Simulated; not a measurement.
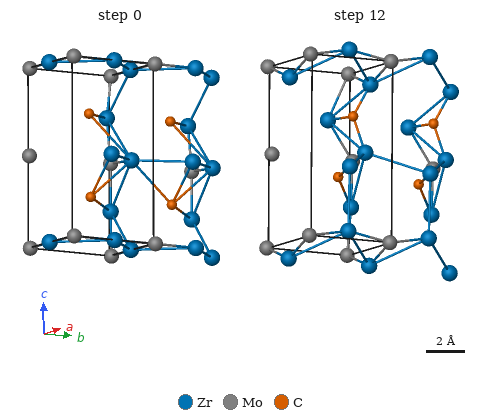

The structure of a crystal of Zr$_{3}$MoC (a generated structure, set up in P1) (coarse preliminary run) before (left) and after (right) a relaxation, at one scale.

The picture is a ball-and-stick view of the cell of the calculation, repeated 1 × 2 × 1 with one cell outlined, seen from a free direction.

The calculation used an electronic-structure code, DFT PBE, scalar-relativistic, plane waves, PAW. Set-up: plane-wave cutoff 420 eV; k-point mesh 4 × 4 × 2; occupations gaussian; smearing width 0.1 eV; no spin polarisation; cell and atoms relaxed; force threshold 0.015 eV/Å; at most 120 steps.

Question: Describe what moved and what it gained.

Answer: The run was cut off at its time limit before the relaxation converged, so the last structure is only a point on the way. The largest move relative to the cell is that of a C atom, 1.41 Å roughly along +b. Largest moves by element: C 1.41 Å, Zr 1.15 Å, Mo 0.32 Å. The drawn cell changes as follows: a 5.084 → 4.915 Å (−3.3 %), b 4.981 → 4.937 Å (−0.9 %), c 9.832 → 9.901 Å (+0.7 %), α 90.9° → 90.3°, β 90.3° → 89.3°; the volume changes by −3.5 %. Near-neighbour distances that change, for instance: C–Zr 3.613 → 2.068 Å, C–Zr 3.440 → 2.073 Å, Zr–Zr 3.963 → 5.112 Å, Zr–Zr 4.695 → 3.583 Å. New near contacts form: C–Zr (3.61 → 2.07 Å). Among the angles between lasting bonds that change: Zr–Mo–Zr 103.4° → 152.6°, Zr–Mo–Zr 172.1° → 130.8°, Zr–Mo–Zr 177.1° → 139.2°. The space group stays P1 (No. 1). After 12 geometry steps the energy has fallen by 944 meV per atom. The largest force component goes from 2.6 to 1.4 eV/Å. Pressure: −1.65 GPa at the start and −0.54 GPa at the end.

Timing: the PBE cell relaxation behind this (10 atoms in its input) was stopped at its time limit after 5.3 min of wall time on one thread of Intel Xeon Platinum 8375C (Ice Lake), with a peak memory of 0.66 GiB. Launch command: `dft run input.yaml --threads 1 --pin off --max-ram 2048MiB --backend cpu --events-out ev --progress --plain --runs-dir out`. The host was shared, so the time is rough. The program was a development build.
